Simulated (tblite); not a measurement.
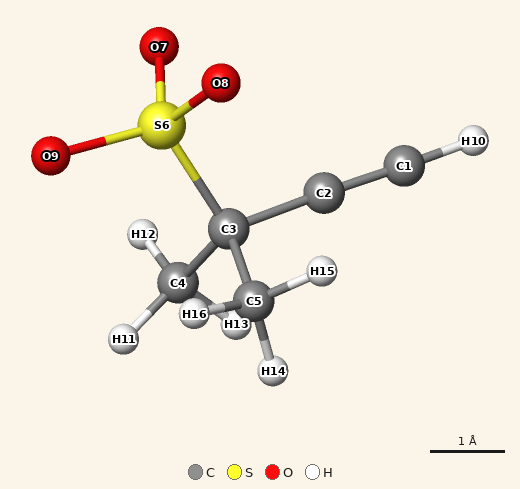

Starting structure of C5H7O3S (charge −1). Style: ball-and-stick. Shown at a tilt.

The calculation used tblite 0.8.0, GFN2-xTB geometry optimisation, gas phase.

```xyz
16

C     2.0401    1.6189   -0.0829
C     1.0935    0.8610   -0.0828
C    -0.0339   -0.0914   -0.0337
C     0.0254   -0.9075   -1.2852
C     0.2192   -0.9875    1.1627
S    -1.5273    0.8419    0.1288
O    -1.5755    1.9196   -0.8974
O    -1.4513    1.5506    1.4840
O    -2.8969   -0.1236    0.1861
H     2.8458    2.2977   -0.0780
H    -0.4715   -1.9135   -1.1656
H    -0.3621   -0.3972   -2.1779
H     1.0936   -1.1098   -1.4707
H     0.9711   -1.7264    0.7962
H     0.6943   -0.3324    1.9474
H    -0.6721   -1.4916    1.5577
```

> What does the optimiser find from here?

Over 70 geometry steps the energy falls by 38.4 kcal/mol. The largest move after the best rigid fit is that of H11, 0.63 Å. By element the largest moves are H 0.63 Å, O 0.47 Å, C 0.19 Å, S 0.09 Å. Among the contacts that change: S6–O9 1.677 → 1.463 Å, C3–S6 1.769 → 1.877 Å, S6–O8 1.531 → 1.458 Å, C2–C3 1.477 → 1.426 Å. Bond angles that change, for instance: C3–S6–O9 112.9° → 103.2°, C4–C3–S6 113.5° → 104.3°, C3–C5–H14 104.2° → 112.3°. Among other motions, groups turn about C3–C4 by about 25°.

The structure at the end:

```xyz
16

C     2.0453    1.7024   -0.1242
C     1.1769    0.8753   -0.0820
C     0.1510   -0.1138   -0.0247
C    -0.0224   -0.8758   -1.3222
C     0.2476   -1.0013    1.1993
S    -1.4700    0.8074    0.1927
O    -1.6001    1.6493   -0.9913
O    -1.3317    1.5476    1.4416
O    -2.4589   -0.2691    0.2574
H     2.7598    2.4700   -0.1519
H    -0.9247   -1.4780   -1.2362
H    -0.1673   -0.1626   -2.1311
H     0.8348   -1.5169   -1.5448
H     1.1204   -1.6587    1.1682
H     0.2944   -0.3719    2.0854
H    -0.6626   -1.5951    1.2526
```

After the run, drawn alike:

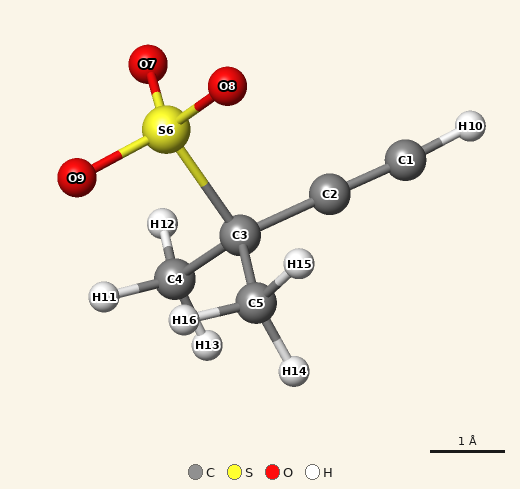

Time and hardware: the GFN2-xTB geometry optimisation behind this (16 atoms in its input) took 0.5 s on one thread of Arm Neoverse V1, with a peak memory of 0.18 GiB. The host was shared, so the time is rough.
